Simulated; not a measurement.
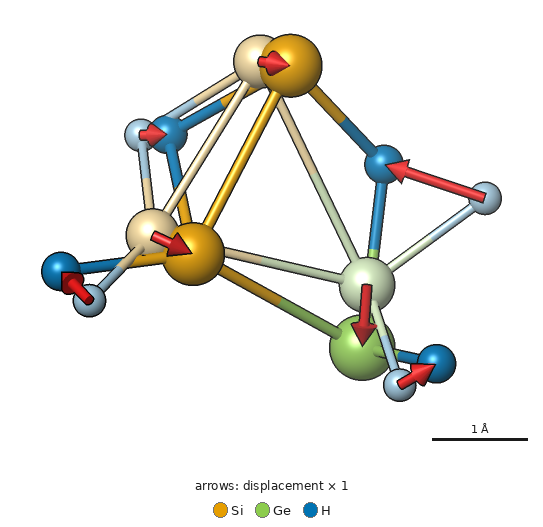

This is a relaxation of GeSi2H4. The starting structure is drawn faded, the final one solid; red arrows show the displacements, at their true length. The two geometries are superimposed by the best rigid fit.

The picture is a ball-and-stick view, seen at a tilt.

These are results of RKS PBE-D4/def2-SVP, not measurements. (force threshold 0.03 eV/Å; at most 250 steps)

Q: Atoms of which element are displaced furthest, and by how much?

A: Hydrogen: up to 1.12 Å, against 0.68 Å for germanium.

Q: What happened in the run?

A: After 11 geometry steps the energy has fallen by 2.266 eV. Largest force component: 2.2 eV/Å at the start, 0.025 eV/Å at the end. An H atom moves most after the best rigid fit: 1.12 Å. By element the largest moves are H 1.12 Å, Ge 0.68 Å, Si 0.48 Å. Near-neighbour distances that change, for instance: H–Si 2.852 → 1.685 Å, Ge–Si 2.665 → 3.195 Å, Ge–H 1.546 → 1.941 Å, Ge–Si 2.547 → 2.419 Å. New bonds form: H–Si (2.85 → 1.68 Å). Bond angles that change, for instance: H–Si–H 147.4° → 101.8°, Si–Si–Ge 67.7° → 85.9°, Si–Si–H 144.1° → 125.9°. The run took 19 s on 2 threads of Arm Neoverse V2, on a shared host.
